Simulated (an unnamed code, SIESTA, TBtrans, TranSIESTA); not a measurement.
# Green-function transport: two Pt(111) faces with their outer planes 4.4 Å apart, part 2 of 4

A study of how the conductance of two Pt(111) faces with their outer planes 4.4 Å apart changes with the level of theory. The current runs along the third cell vector; the first and last atoms are layers of the leads.

SIESTA 5.4.2, TranSIESTA 5.4.2, TBtrans 5.4.2 and the unnamed code; PBE, numerical atomic orbitals (DZP), PseudoDojo norm-conserving files converted to PSML; other levels are named step by step (the session's first sound run).

So far. Step 2 (The electrode): SIESTA lists orbital radii in bohr. The longest on the lead's atoms, 6.39 bohr, is 3.38 Å, so two such orbitals overlap up to 6.77 Å; the nearest atoms of layers two apart are 9.31 Å apart. The projectors of the pseudopotentials let the Hamiltonian reach a little farther than the overlap.

## 3. The junction at zero bias, case PBE, DZP

This step: PBE, numerical atomic orbitals (DZP), PseudoDojo norm-conserving files converted to PSML; open system by non-equilibrium Green functions (TranSIESTA 5.4.2).

The scattering region is made self-consistent with the leads attached; the density comes from a contour in the complex plane, and the charge is free to flow in or out.

DEV.fdf reads:

```
SystemLabel DEV
NumberOfAtoms 12
NumberOfSpecies 1
%block ChemicalSpeciesLabel
  1 78 Pt
%endblock ChemicalSpeciesLabel
LatticeConstant 1.0 Ang
%block LatticeVectors
  2.807214 0.000000 0.000000
  1.403607 2.431119 0.000000
  0.000000 0.000000 29.612886
%endblock LatticeVectors
AtomicCoordinatesFormat Ang
%block AtomicCoordinatesAndAtomicSpecies
  0.000000 0.000000 1.146040 1
  1.403607 0.810373 3.438121 1
  2.807214 1.620746 5.730201 1
  0.000000 0.000000 8.022282 1
  1.403607 0.810373 10.314363 1
  2.807214 1.620746 12.606443 1
  0.000000 0.000000 17.006443 1
  1.403607 0.810373 19.298524 1
  2.807214 1.620746 21.590604 1
  0.000000 0.000000 23.882685 1
  1.403607 0.810373 26.174765 1
  2.807214 1.620746 28.466846 1
%endblock AtomicCoordinatesAndAtomicSpecies
XC.Functional GGA
XC.Authors PBE
PAO.BasisSize DZP
PAO.EnergyShift 0.01 Ry
PAO.SplitNorm 0.15
Mesh.Cutoff 300 Ry
ElectronicTemperature 300 K
Spin non-polarized
MaxSCFIterations 200
SCF.MustConverge true
SCF.DM.Tolerance 0.002
SCF.H.Tolerance 0.03 eV
TS.SCF.DM.Tolerance 0.0001
TS.SCF.H.Tolerance 2.205e-04 Ry
SCF.Mixer.Method Pulay
SCF.Mixer.Weight 0.05
SCF.Mixer.History 10
WriteMullikenPop 1
%block kgrid.MonkhorstPack
  10 0 0 0.0
  0 10 0 0.0
  0 0 2 0.0
%endblock kgrid.MonkhorstPack
%block TS.Elecs
  Left
  Right
%endblock TS.Elecs
%block TS.Elec.Left
  HS ELEC.TSHS
  DM-init bulk
  chemical-potential Left
  semi-inf-direction -A3
  electrode-position 1
  bulk true
  Eta 0.0001 eV
  Out-of-core true
  tbt.Out-of-core false
%endblock TS.Elec.Left
%block TS.Elec.Right
  HS ELEC.TSHS
  DM-init bulk
  chemical-potential Right
  semi-inf-direction +A3
  electrode-position end -1
  bulk true
  Eta 0.0001 eV
  Out-of-core true
  tbt.Out-of-core false
%endblock TS.Elec.Right
%block TS.ChemPots
  Left
  Right
%endblock TS.ChemPots
%block TS.ChemPot.Left
  mu V/2
  contour.eq
    begin
      C-Left
      T-Left
    end
%endblock TS.ChemPot.Left
%block TS.Contour.C-Left
  part circle
  from -120.0 eV + V/2 to -10 kT + V/2
  points 40
  method g-legendre
%endblock TS.Contour.C-Left
%block TS.Contour.T-Left
  part tail
  from prev to inf
  points 10
  method g-fermi
%endblock TS.Contour.T-Left
%block TS.ChemPot.Right
  mu -V/2
  contour.eq
    begin
      C-Right
      T-Right
    end
%endblock TS.ChemPot.Right
%block TS.Contour.C-Right
  part circle
  from -120.0 eV - V/2 to -10 kT - V/2
  points 40
  method g-legendre
%endblock TS.Contour.C-Right
%block TS.Contour.T-Right
  part tail
  from prev to inf
  points 10
  method g-fermi
%endblock TS.Contour.T-Right
TS.Elecs.Neglect.Principal true
TS.Contours.Eq.Pole 2.5 eV
%block TS.Contours.nEq
  neq
%endblock TS.Contours.nEq
%block TS.Contour.nEq.neq
  part line
  from -|V|/2 - 5 kT to |V|/2 + 5 kT
  delta 0.02 eV
  method mid-rule
%endblock TS.Contour.nEq.neq
Diag.ParallelOverK true
SaveElectrostaticPotential true
DM.UseSaveDM true
SolutionMethod transiesta
TS.Voltage 0 eV
TS.SCF.dQ.Converge false
TS.Contours.nEq.Eta 0.005 eV
```

Started as:

```console
$ OMP_NUM_THREADS=1 mpirun -n 4 siesta DEV.fdf > dzp.scf0.out
```

The log of the run:

```text
[set-up: chosen lines alone; mixer, timer, moment and ruler lines and repeats of a warning are left out throughout]
                           *  WELCOME TO SIESTA  *
reinit: Reading from file DEV.fdf
reinit: System Label: DEV
Semicore shell(s) with  8 electrons included in the valence for Pt
# WARNING: This information might be incomplete!
siesta: System type = bulk
initatomlists: Number of atoms, orbitals, and projectors:     12   228   384
redata: Spin configuration                          = none
redata: Mesh Cutoff                                 =   300.0000 Ry
redata: Max. number of SCF Iter                     =      200
Total number of electrons:   216.000000
siesta: k-grid: Number of k-points = 116
Electrode: Left has very few k-points in the semi-infinite direction, at least 20 is recommended.
ts: Voltage                                         =    0.0000 Volts
ts: Electronic temperature                          =  300.000000 K
ts: Solution method                                 =    BTD
ts:           >> Electrodes <<
ts: >> Left
ts:   Semi-infinite direction for electrode         = negative wrt. E3
ts:   Chemical shift                                =    0.000000 eV
ts:   Electronic temperature                        =  300.000000 K
ts:   Bulk H, S in electrode region                 =    T
ts: >> Right
ts:   Semi-infinite direction for electrode         = positive wrt. E3
ts:   Chemical shift                                =    0.000000 eV
ts:   Electronic temperature                        =  300.000000 K
ts:   Bulk H, S in electrode region                 =    T
ts:            >> Residual contour <<
ts:    Number of poles                              =   16
ts:          >> Equilibrium contour <<
 Left principal cell is perfect!
 Right principal cell is perfect!
Attempting to read DM, EDM from TSDE file... Failed...
Attempting to read DM from file... Failed...
transiesta: Initialization run using siesta
InitMesh: MESH = 30 x 30 x 320 = 288000
InitMesh: Mesh cutoff (required, used) =   300.000   322.731 Ry
[...]
iscf     Eharris(eV)        E_KS(eV)     FreeEng(eV)     dDmax    Ef(eV) dHmax(eV)
   scf:    1   -42279.471310   -42509.801175   -42509.853629  1.208953  0.366114139.306220
   scf:    2   -27189.344258   -37866.770862   -37866.786195  1.382906  4.026647**********
   scf:    3   -44156.758054   -42206.113044   -42206.162204  0.847402  0.337065342.730090
   scf:    4   -39554.249954   -41904.204453   -41904.224545  0.624859 -1.316745418.886305
   scf:    5   -42820.783833   -42528.678980   -42528.730968  0.334137 -0.331385138.248274
   scf:    6   -34040.038648   -39432.212910   -39432.228735  0.885985 -4.044988936.251471
   scf:    7   -39010.299858   -39222.955217   -39222.971373  0.061698 -4.132617966.827178
   scf:    8   -42989.221033   -42453.920680   -42453.961888  0.884463 -2.666477154.516534
   scf:    9   -42489.539723   -42490.611219   -42490.650317  0.117740 -2.490890 66.179567
   scf:   10   -42440.974688   -42468.034543   -42468.069967  0.029379 -2.582100 92.668139
   scf:   11   -42420.475021   -42444.728665   -42444.764501  0.021774 -2.608847105.366804
   scf:   12   -42603.301388   -42534.545476   -42534.589920  0.054724 -2.557408 60.688627
   scf:   13   -39237.012666   -41607.546810   -41607.573598  0.440309 -2.261682526.186746
   scf:   14   -42355.701028   -42006.461224   -42006.499611  0.090557 -2.533844411.707610
   scf:   15   -42017.564860   -42522.467317   -42522.508865  0.315064 -3.240155144.620923
   scf:   16   -42582.077479   -42555.524324   -42555.565927  0.076892 -3.405950125.972557
   scf:   17   -42529.016215   -42551.447819   -42551.496731  0.105539 -3.346734150.424310
   scf:   18   -42604.789966   -42626.769328   -42626.817911  0.099341 -3.135542 18.411601
   scf:   19   -42478.312632   -42582.992673   -42583.043687  0.083748 -3.302047113.688912
   scf:   20   -42531.011368   -42612.973323   -42613.021695  0.115763 -3.126251 65.783986
   scf:   21   -42567.386143   -42616.453608   -42616.505094  0.077157 -3.275345 57.093127
   scf:   22   -42631.849627   -42626.748790   -42626.799541  0.026199 -3.270524 18.800135
   scf:   23   -42628.290286   -42627.786436   -42627.837028  0.006576 -3.260993  6.331457
   scf:   24   -42628.137414   -42628.021338   -42628.072842  0.014956 -3.294367  5.586544
[... further lines left out ...]
ts-q:   107.527    53.522     0.483    53.522     0.480  0.132E-01
ts-scf:    4   -49990.179624   -49989.980464   -49989.980464  0.004942 -3.307025  0.527546
ts-q:   107.521    53.522     0.480    53.522     0.481  0.484E-02
ts-scf:    5   -49989.815034   -49989.909894   -49989.909894  0.001967 -3.307025  0.859728
ts-q:   107.524    53.522     0.479    53.522     0.477  0.343E-02
ts-scf:    6   -49989.752036   -49989.835921   -49989.835921  0.001869 -3.307025  0.349281
ts-q:   107.522    53.522     0.479    53.522     0.479  0.230E-02
ts-scf:    7   -49989.875775   -49989.856649   -49989.856649  0.000636 -3.307025  0.080272
ts-q:   107.522    53.522     0.478    53.522     0.477 -0.379E-03
ts-scf:    8   -49989.788055   -49989.823657   -49989.823657  0.000730 -3.307025  0.058370
ts-q:   107.520    53.522     0.479    53.522     0.479 -0.298E-03
ts-scf:    9   -49990.028613   -49989.926131   -49989.926131  0.000724 -3.307025  0.063339
ts-q:   107.520    53.522     0.478    53.522     0.479 -0.475E-04
ts-scf:   10   -49990.077836   -49990.001865   -49990.001865  0.000735 -3.307025  0.036962
ts-q:   107.521    53.522     0.478    53.522     0.478  0.664E-05
ts-scf:   11   -49990.002510   -49990.002168   -49990.002168  0.000274 -3.307025  0.014205
ts-q:   107.521    53.522     0.478    53.522     0.478 -0.212E-03
ts-scf:   12   -49989.980272   -49989.991330   -49989.991330  0.000216 -3.307025  0.011133
ts-q:   107.521    53.522     0.478    53.522     0.478 -0.224E-03
ts-scf:   13   -49989.978989   -49989.985166   -49989.985166  0.000053 -3.307025  0.004229
ts-q:   107.521    53.522     0.478    53.522     0.478 -0.202E-03
ts-scf:   14   -49989.982673   -49989.983908   -49989.983908  0.000023 -3.307025  0.003394
ts-q:   107.521    53.522     0.478    53.522     0.478 -0.151E-03
ts-scf:   15   -49989.979559   -49989.981709   -49989.981709  0.000058 -3.307025  0.001700
SCF Convergence by DM+H criterion
max |DM_out - DM_in|         :     0.0000580741
max |H_out - H_in|      (eV) :     0.0017000013
     Q(TS) - Q(dev)          :    -0.0001514612
SCF cycle converged after 15 iterations
[...]
siesta: E_KS(eV) =           -42628.1603
[...]
Max    0.373837    constrained
[...]
Max    0.373837    constrained
[...]
transiesta: Charge distribution, target =    216.00000
Total charge                  [Q]  :    215.99985
Device                        [D]  :    107.52130
Left                          [E1] :    53.52241
Left                 / device [C1] :     0.47808
Right                         [E2] :    53.52241
Right                / device [C2] :     0.47806
Other                         [O]  :      0.47759
Excess charge                [dQ]  : -1.51461E-04
[...]
siesta: Final energy (eV):
siesta:  Band Struct. =   -7260.441331
siesta:       Kinetic =   12152.141448
siesta:       Hartree =   14199.418785
siesta:         Edftu =       0.000000
siesta:       Eso     =       0.000000
siesta:    Ext. field =       0.000000
siesta:         Exch. =   -7282.737763
siesta:         Corr. =    -469.836735
siesta:     Bulk bias =       0.000000
siesta:   Exch.-corr. =   -7752.574499
siesta:  Ion-electron =  -42255.815837
siesta:       Ion-ion =  -18971.330159
siesta:       Ekinion =       0.000000
siesta: D3 dispersion =       0.000000
siesta:         Total =  -42628.160262
ts:         E-dN  =       0.000000
ts:     Band Stru =   -3622.066999
ts:       Kinetic =    6082.910865
ts:      Ion-elec =  -43548.406701
ts:         Total =  -49989.981709
siesta:         Fermi =      -3.307025
siesta: Atomic forces (eV/Ang):
siesta:      1   -0.000000   -0.000000   -0.005118
siesta:      2    0.000000    0.000000    0.008558
siesta:      3   -0.000004   -0.000002    0.348186
siesta:      4    0.000000   -0.000000   -0.070983
siesta:      5   -0.000004   -0.000002   -0.235833
siesta:      6    0.000002    0.000001    0.373684
siesta:      7   -0.000002   -0.000001   -0.373837
siesta:      8    0.000004    0.000002    0.235786
siesta:      9   -0.000000   -0.000000    0.070887
siesta:     10    0.000004    0.000002   -0.347968
siesta:     11   -0.000000    0.000000   -0.008594
siesta:     12    0.000000   -0.000000    0.005230
siesta: ----------------------------------------
siesta:    Tot    0.000000    0.000000   -0.000000
[...]
WARNING: BASIS_ENTHALPY and BASIS_HARRIS_ENTHALPY files are deprecated. They will be removed in future releases.
[...]
Mulliken Atomic Populations:
Atom #   charge [q] valence [e]  Species
     1     0.000000   18.000000  Pt
     2    -0.000022   18.000022  Pt
     3    -0.000221   18.000221  Pt
     4    -0.001365   18.001365  Pt
     5    -0.022377   18.022377  Pt
     6     0.024052   17.975948  Pt
     7     0.024051   17.975949  Pt
     8    -0.022370   18.022370  Pt
     9    -0.001363   18.001363  Pt
    10    -0.000212   18.000212  Pt
    11    -0.000022   18.000022  Pt
    12     0.000000   18.000000  Pt
--------------------
 Total     0.000151
[...]
Job completed
Job completed
```

Numbers from this step:

```yaml
orbitals: 228
excess_charge_of_the_open_region: -1.51e-4 e
```

The potential energy less E_F, planar mean oscillates, so the rows of the table below give means over windows of 2.31 Å about each position, cut where the curve ends. Its maxima inside the range that stand out by 2 % of the span (Å: eV): 2.3: -0.00860, 4.6: -0.0469, 6.8: -0.0150, 9.2: -0.0146, 11.5: 0.139, 14.8: 5.54, 18.1: 0.138, 20.5: -0.0158, 22.8: -0.0162, 25.0: -0.0479, 27.4: -0.134. Its minima: 1.1: -37.9, 3.4: -38.0, 5.7: -38.0, 8.1: -38.0, 10.3: -37.9, 12.7: -37.4, 17.0: -38.0, 19.3: -37.9, 21.6: -38.0, 23.9: -38.0, 26.2: -38.0, 28.5: -37.9.

Electrostatic, planar mean. The potential energy less E_F, planar mean by z; means over each step:

| z (Å) | potential energy less E_F, planar mean (eV) |
| --- | --- |
| 1.16 | -15.5 |
| 3.46 | -15.4 |
| 5.77 | -15.5 |
| 8.08 | -15.4 |
| 10.39 | -15.5 |
| 12.70 | -14.7 |
| 15.01 | 4.41 |
| 17.32 | -15.2 |
| 19.63 | -15.5 |
| 21.94 | -15.5 |
| 24.25 | -15.5 |
| 26.56 | -15.5 |
| 28.87 | -19.4 |

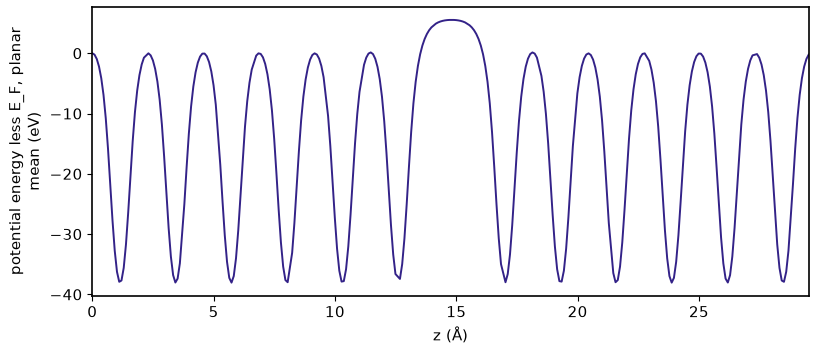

Potential energy less E_F, planar mean, plotted against z.

The open region is not held to a fixed charge; it ends 1.5e-4 electron under neutrality, which is small.

## 4. Transmission at zero bias, case PBE, DZP

This step: PBE, numerical atomic orbitals (DZP), PseudoDojo norm-conserving files converted to PSML; open system by non-equilibrium Green functions (TBtrans 5.4.2).

With the Hamiltonian fixed, the transmission follows on an energy grid along the real axis; no further self-consistency is needed.

TBT.fdf reads:

```
TS.Voltage 0 eV
%block TBT.k
  18 0 0 0.0
  0 18 0 0.0
  0 0 1 0.0
%endblock TBT.k
%block TBT.Contour.line
  from -1.02 eV to 1.02 eV
  delta 0.04 eV
  method mid-rule
%endblock TBT.Contour.line
TBT.T.Bulk true
TBT.DOS.Gf true
TBT.T.Eig 0
TBT.Elecs.Eta 0.0001 eV
%include DEV.fdf
```

Started as:

```console
$ OMP_NUM_THREADS=1 mpirun -n 4 tbtrans TBT.fdf > dzp.tbt0.out
```

The log of the run:

```text
[set-up: chosen lines alone; mixer, timer, moment and ruler lines and repeats of a warning are left out throughout]
                           *  WELCOME TO TBtrans  *
reinit: Reading from file TBT.fdf
reinit: System Label: DEV
tbt: Number of transport k-points = 164
tbt: Electronic temperature (reference)             =  300.0000 K
tbt: No applied bias
tbt:           >> Electrodes <<
tbt: >> Left
tbt:   Chemical shift                               =    0.000000 eV
tbt:   Electronic temperature                       =  300.000000 K
tbt:   Electrode self-energy imaginary Eta          =  0.1000E-03 eV
tbt: >> Right
tbt:   Chemical shift                               =    0.000000 eV
tbt:   Electronic temperature                       =  300.000000 K
tbt:   Electrode self-energy imaginary Eta          =  0.1000E-03 eV
ts:              >> TBtrans contour <<
 Left principal cell is perfect!
 Right principal cell is perfect!
Region (6): [A]-device
  [ 4 -- 9 ]
  [ 1 -- 3 ]
  [ 4 -- 5 ]
  [ 10 -- 12 ]
  [ 8 -- 9 ]
Region (4): [TRI] device region
tbt: Estimated file size of DEV.TBT.nc: 7.380 MB
[...]
Currents (ensure entire Fermi function window):
Left -> Right, V [V] / I [A]:  0.00000     V /  0.00000     A
Left -> Right, V [V] / P [W]:  0.00000     V /  0.00000     W
```

This step gave:

```yaml
transmission_at_the_fermi_level: 0.1177
open_channels_of_the_lead: 1.717
conductance: 0.1240 G₀
conductance_per_area: 1.41e14 S/m²
```

One spin. Transmission against energy, zero at the Fermi level:

| energy (eV) | transmission |
| --- | --- |
| -1.000 | 0.226 |
| -0.840 | 0.211 |
| -0.800 | 0.240 |
| -0.680 | 0.154 |
| -0.520 | 0.203 |
| -0.400 | 0.181 |
| -0.360 | 0.216 |
| -0.240 | 0.175 |
| -0.160 | 0.191 |
| -0.080 | 0.151 |
| 0.000 | 0.118 |
| 0.080 | 0.123 |
| 0.240 | 0.0921 |
| 0.400 | 0.0950 |
| 0.520 | 0.0973 |
| 0.680 | 0.102 |
| 0.840 | 0.108 |
| 0.960 | 0.113 |
| 1.000 | 0.0989 |

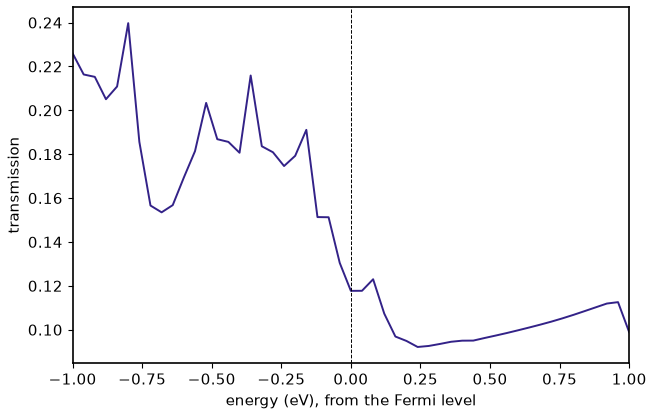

Transmission against energy.

At the mean Fermi level; k in fractions of b1, b2. Transmission by k, the first 40 of 164 rows:

| k1 | k2 | weight | t |
| --- | --- | --- | --- |
| -0.4444 | -3.24e-18 | 0.006173 | 0.05445 |
| -0.3889 | -3.38e-17 | 0.006173 | 0.06608 |
| -0.3333 | -8.64e-18 | 0.006173 | 0.1231 |
| -0.2778 | -6.44e-18 | 0.006173 | 0.1659 |
| -0.2222 | -1.62e-18 | 0.006173 | 0.2111 |
| -0.1667 | -4.32e-18 | 0.006173 | 0.2654 |
| -0.1111 | -8.09e-19 | 0.006173 | 0.351 |
| -0.05556 | -4.04e-19 | 0.006173 | 0.5826 |
| 0 | 0 | 0.003086 | 0.004419 |
| 0.5 | 8.06e-18 | 0.003086 | 0.01672 |
| -0.4444 | 0.05556 | 0.006173 | 0.002979 |
| -0.3889 | 0.05556 | 0.006173 | 0.1196 |
| -0.3333 | 0.05556 | 0.006173 | 0.08003 |
| -0.2778 | 0.05556 | 0.006173 | 0.1632 |
| -0.2222 | 0.05556 | 0.006173 | 0.22 |
| -0.1667 | 0.05556 | 0.006173 | 0.1939 |
| -0.1111 | 0.05556 | 0.006173 | 0.2204 |
| -0.05556 | 0.05556 | 0.006173 | 0.2982 |
| 0 | 0.05556 | 0.006173 | 0.5827 |
| 0.05556 | 0.05556 | 0.006173 | 0.5826 |
| 0.1111 | 0.05556 | 0.006173 | 0.2982 |
| 0.1667 | 0.05556 | 0.006173 | 0.2204 |
| 0.2222 | 0.05556 | 0.006173 | 0.1939 |
| 0.2778 | 0.05556 | 0.006173 | 0.2199 |
| 0.3333 | 0.05556 | 0.006173 | 0.1631 |
| 0.3889 | 0.05556 | 0.006173 | 0.08003 |
| 0.4444 | 0.05556 | 0.006173 | 0.1196 |
| 0.5 | 0.05556 | 0.006173 | 0.002985 |
| -0.4444 | 0.1111 | 0.006173 | 0.006495 |
| -0.3889 | 0.1111 | 0.006173 | 0.06572 |
| -0.3333 | 0.1111 | 0.006173 | 0.1444 |
| -0.2778 | 0.1111 | 0.006173 | 0.07149 |
| -0.2222 | 0.1111 | 0.006173 | 0.1192 |
| -0.1667 | 0.1111 | 0.006173 | 0.1513 |
| -0.1111 | 0.1111 | 0.006173 | 0.1771 |
| -0.05556 | 0.1111 | 0.006173 | 0.2204 |
| 0 | 0.1111 | 0.006173 | 0.351 |
| 0.05556 | 0.1111 | 0.006173 | 0.2982 |
| 0.1111 | 0.1111 | 0.006173 | 0.351 |
| 0.1667 | 0.1111 | 0.006173 | 0.2204 |

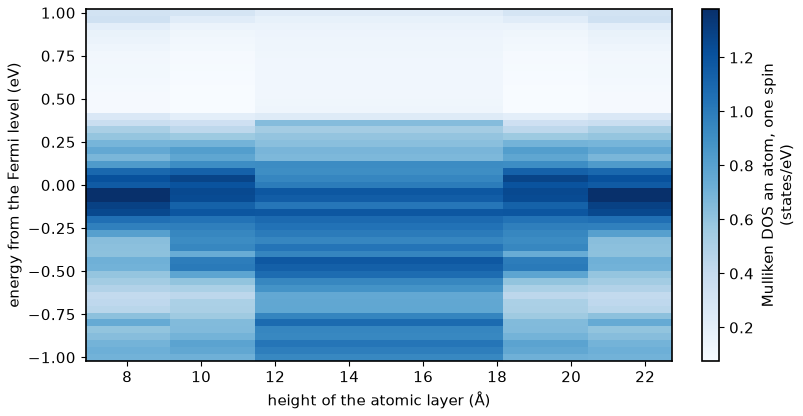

Mulliken DOS an atom, one spin over height of the atomic layer and energy from the Fermi level.

One spin. Open channels of the lead against energy, zero at the Fermi level:

| energy (eV) | open channels of the lead |
| --- | --- |
| -1.000 | 1.68 |
| -0.920 | 1.68 |
| -0.800 | 1.57 |
| -0.720 | 1.52 |
| -0.600 | 1.64 |
| -0.520 | 1.76 |
| -0.400 | 1.85 |
| -0.320 | 1.76 |
| -0.200 | 2.04 |
| -0.120 | 1.94 |
| 0.000 | 1.72 |
| 0.120 | 1.36 |
| 0.200 | 1.14 |
| 0.320 | 1.03 |
| 0.400 | 0.750 |
| 0.480 | 0.583 |
| 0.600 | 0.620 |
| 0.720 | 0.657 |
| 0.800 | 0.694 |
| 0.880 | 0.694 |
| 1.000 | 0.731 |

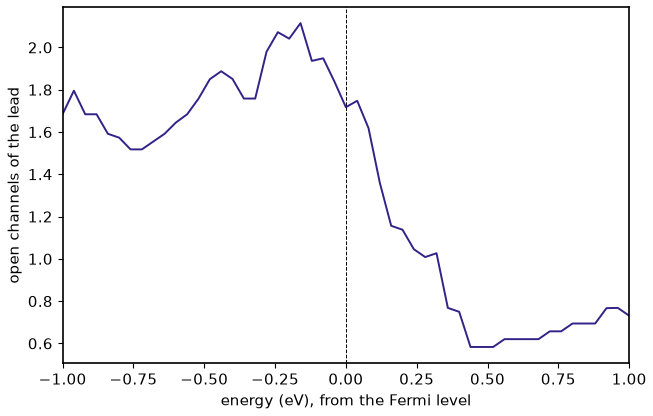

Open channels of the lead, plotted against energy.

The density of states, device has structure finer than the step of the table below, so its rows give means over 0.2 eV, whole bins alone (the curve runs from -1 to 1 eV). Peaks (eV: height): -0.92: 5.04, -0.44: 5.77, -0.04: 7.64.

One spin; device region. Density of states, device against energy, zero at the Fermi level; means over each step:

| energy (eV) | density of states, device (states/eV) |
| --- | --- |
| -0.8 | 4.36 |
| -0.6 | 3.94 |
| -0.4 | 5.24 |
| -0.2 | 6.42 |
| 0.0 | 6.93 |
| 0.2 | 4.35 |
| 0.4 | 1.70 |
| 0.6 | 0.624 |
| 0.8 | 0.778 |

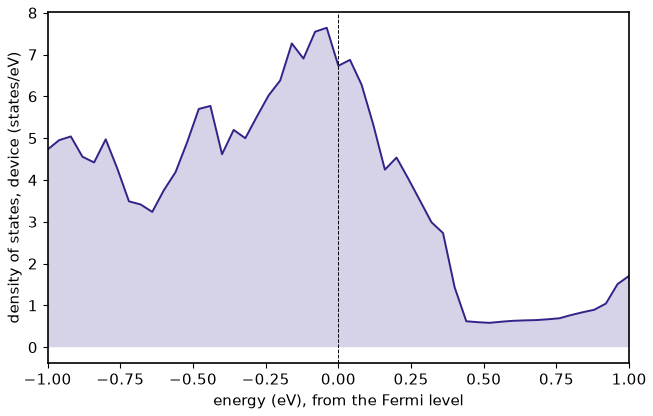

Density of states, device against energy.

The conductance is 0.124 G0. By hand: With G0 = 2e²/h = 77.48 µS, G = 0.124 × 77.48 µS = 9.61 µS, a resistance of 104 kΩ a cell. Per area that is a resistance of 0.00710 Ω µm², or 6.60 fΩ m² once the contact resistance of the lead's 1.758 channels (thermal mean) is taken off.

[end of part 2 of 4]

[Logs are printed without paths, hosts, clocks, repeated set-up lines and the standing remarks that a program may print on its own settings, such as how far it seeks lower states.]

[Hosts, paths, dates, database ids (printed as entryN), source tags and the programs' standing remarks are cut or masked in the printed files.]

[The hand estimate by Mott's formula is printed only where it lies within 25 % of the full integral.]
